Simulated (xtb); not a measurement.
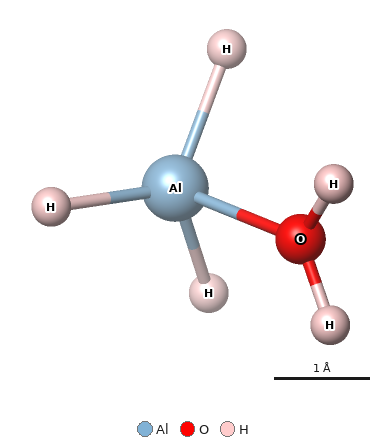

Figure 1. The structure as given in the input (ball-and-stick view, seen at a tilt). Sticks mark near contacts.

## AlH5O: ts calculation (part 1 of 2)

- system: AlH5O (Al(H2O)H3)
- method: GFN2-xTB (xtb 6.7.1)

The geometry was optimised with GFN2-xTB.

The program's output:
```
* xtb version 6.7.1
   ID    Z sym.   atoms
    1   13 Al     1
    2    8 O      2
    3    1 H      3-7

           -------------------------------------------------
          |                Calculation Setup                |
           -------------------------------------------------

          program call               : xtb struc.xyz --gfn 2 -I xcontrol --path b.xyz --parallel 1
          coordinate file            : struc.xyz
          omp threads                :                     1

           -------------------------------------------------
          |                 G F N 2 - x T B                 |
           -------------------------------------------------

      * Hamiltonian:
        H0-scaling (s, p, d)           1.850000    2.230000    2.230000
        zeta-weighting                 0.500000
      * Dispersion:
        s8                             2.700000
        a1                             0.520000
        a2                             5.000000
        s9                             5.000000
      * Repulsion:
        kExp                           1.500000    1.000000
        rExp                           1.000000
      * Coulomb:
        alpha                          2.000000
        third order                    shell-resolved
        anisotropic                    true
        a3                             3.000000
        a5                             4.000000
        cn-shift                       1.200000
        cn-exp                         4.000000
        max-rad                        5.000000

          ...................................................
          :                      SETUP                      :
          :.................................................:
          :  # basis functions                  19          :
          :  # atomic orbitals                  18          :
          :  # shells                           10          :
          :  # electrons                        14          :
          :  max. iterations                   250          :
          :  Hamiltonian                  GFN2-xTB          :
          :  restarted?                      false          :
          :  GBSA solvation                  false          :
          :  PC potential                    false          :
          :  electronic temp.          300.0000000     K    :
          :  accuracy                    1.0000000          :
          :  -> integral cutoff          0.2500000E+02      :
          :  -> integral neglect         0.1000000E-07      :
          :  -> SCF convergence          0.1000000E-05 Eh   :
          :  -> wf. convergence          0.1000000E-03 e    :
          :  Broyden damping             0.4000000          :
          :  net charge                          0          :
          :  unpaired electrons                  0          :
          ...................................................

 iter      E             dE          RMSdq      gap      omega  full diag
   1     -7.6730177 -0.767302E+01  0.136E+01    6.43       0.0  T
   2     -7.7402514 -0.672337E-01  0.147E+01    5.62       1.0  T
   3     -7.7404626 -0.211161E-03  0.146E+01    5.62       1.0  T
   4     -7.7553185 -0.148559E-01  0.169E+00    6.16       1.0  T
   5     -7.7562553 -0.936833E-03  0.684E-01    6.28       1.0  T
   6     -7.7573127 -0.105737E-02  0.978E-02    6.22       1.0  T
   7     -7.7573245 -0.117953E-04  0.341E-02    6.21       1.1  T
   8     -7.7573267 -0.225002E-05  0.143E-02    6.21       2.6  T
   9     -7.7573268 -0.925283E-07  0.961E-03    6.21       3.9  T
  10     -7.7573268 -0.237731E-07  0.936E-04    6.21      40.4  T
  11     -7.7573268 -0.801184E-09  0.211E-04    6.21     179.1  T

   *** convergence criteria satisfied after 11 iterations ***

         #    Occupation            Energy/Eh            Energy/eV
      -------------------------------------------------------------
         1        2.0000           -0.7722705             -21.0145
         2        2.0000           -0.6614507             -17.9990
         3        2.0000           -0.6229075             -16.9502
         4        2.0000           -0.5604810             -15.2515
         5        2.0000           -0.4627405             -12.5918
         6        2.0000           -0.3737726             -10.1709
         7        2.0000           -0.3726002             -10.1390 (HOMO)
         8                         -0.1443871              -3.9290 (LUMO)
         9                         -0.1379324              -3.7533
        10                         -0.1342030              -3.6518
        11                         -0.0552927              -1.5046
        12                         -0.0381299              -1.0376
       ...                                ...                  ...
        18                          0.9237106              25.1354
      -------------------------------------------------------------
                  HL-Gap            0.2282131 Eh            6.2100 eV
             Fermi-level           -0.2584937 Eh           -7.0340 eV

 SCC (total)                   0 d,  0 h,  0 min,  0.002 sec
 SCC setup                      ...        0 min,  0.000 sec (  4.236%)
 Dispersion                     ...        0 min,  0.000 sec (  1.682%)
 classical contributions        ...        0 min,  0.000 sec (  0.775%)
 integral evaluation            ...        0 min,  0.000 sec ( 14.801%)
 iterations                     ...        0 min,  0.001 sec ( 51.928%)
 molecular gradient             ...        0 min,  0.001 sec ( 21.725%)
 printout                       ...        0 min,  0.000 sec (  4.547%)

         :::::::::::::::::::::::::::::::::::::::::::::::::::::
         ::                     SUMMARY                     ::
         :::::::::::::::::::::::::::::::::::::::::::::::::::::
         :: total energy              -7.706125681570 Eh    ::
         :: gradient norm              0.000793823203 Eh/a0 ::
         :: HOMO-LUMO gap              6.209994402710 eV    ::
         ::.................................................::
         :: SCC energy                -7.757326353354 Eh    ::
         :: -> isotropic ES            0.055151848915 Eh    ::
         :: -> anisotropic ES          0.017473013164 Eh    ::
         :: -> anisotropic XC         -0.007240408859 Eh    ::
         :: -> dispersion             -0.002769072531 Eh    ::
         :: repulsion energy           0.051200671784 Eh    ::
         :: add. restraining           0.000000000000 Eh    ::
         :: total charge               0.000000000000 e     ::
         :::::::::::::::::::::::::::::::::::::::::::::::::::::

           -------------------------------------------------
          |                Property Printout                |
           -------------------------------------------------

    * Orbital Energies and Occupations

         #    Occupation            Energy/Eh            Energy/eV
      -------------------------------------------------------------
         1        2.0000           -0.7722705             -21.0145
         2        2.0000           -0.6614507             -17.9990
         3        2.0000           -0.6229075             -16.9502
         4        2.0000           -0.5604810             -15.2515
         5        2.0000           -0.4627405             -12.5918
         6        2.0000           -0.3737726             -10.1709
         7        2.0000           -0.3726002             -10.1390 (HOMO)
         8                         -0.1443871              -3.9290 (LUMO)
         9                         -0.1379324              -3.7533
        10                         -0.1342030              -3.6518
        11                         -0.0552927              -1.5046
        12                         -0.0381299              -1.0376
        13                         -0.0358463              -0.9754
        14                          0.1797056               4.8900
        15                          0.2527041               6.8764
        16                          0.8283733              22.5412
        17                          0.8835419              24.0424
        18                          0.9237106              25.1354
      -------------------------------------------------------------
                  HL-Gap            0.2282131 Eh            6.2100 eV
             Fermi-level           -0.2584937 Eh           -7.0340 eV

     #   Z          covCN         q      C6AA      α(0)
     1  13 Al       3.348     0.342    93.959    19.752
     2   8 O        2.331    -0.378    20.374     6.096
     3   1 H        0.805     0.340     0.613     1.230
     4   1 H        0.805     0.339     0.615     1.232
     5   1 H        0.875    -0.213    11.939     5.410
     6   1 H        0.876    -0.215    12.049     5.435
     7   1 H        0.875    -0.214    11.976     5.418

 Mol. C6AA /au·bohr⁶  :        664.768065
 Mol. C8AA /au·bohr⁸  :      23847.500611
 Mol. α(0) /au        :         44.573439

Wiberg/Mayer (AO) data.
largest (>0.10) Wiberg bond orders for each atom

 ---------------------------------------------------------------------------
     #   Z sym  total        # sym  WBO       # sym  WBO       # sym  WBO
 ---------------------------------------------------------------------------
     1  13 Al   3.224 --     6 H    0.885     5 H    0.881     7 H    0.880
                             2 O    0.547
     2   8 O    2.291 --     4 H    0.863     3 H    0.862     1 Al   0.547
     3   1 H    0.885 --     2 O    0.862
     4   1 H    0.885 --     2 O    0.863
     5   1 H    0.954 --     1 Al   0.881
     6   1 H    0.954 --     1 Al   0.885
     7   1 H    0.954 --     1 Al   0.880
 ---------------------------------------------------------------------------

Topologies differ in total number of bonds
Writing topology from bond orders to xtbtopo.mol

molecular dipole:
                 x           y           z       tot (Debye)
 q only:       -0.104       0.179       1.992
   full:       -0.122       0.211       2.269       5.800
molecular quadrupole (traceless):
                xx          xy          yy          xz          yz          zz
 q only:       -1.936       0.950      -2.698      -0.553       0.884       4.633
  q+dip:       -1.655       1.269      -2.684      -0.564       0.872       4.339
   full:       -4.030       1.338      -5.078      -1.060       1.773       9.108
```

Cost: the xtb run behind this (7 atoms in its input) took 0.35 s (wall time) on one thread of Intel Xeon Platinum 8488C (Sapphire Rapids). The command was `xtb struc.xyz --gfn 2 -I xcontrol --path b.xyz --parallel 1 > struc.out 2> xtb.err`. The host was shared with other jobs, which can slow a run.
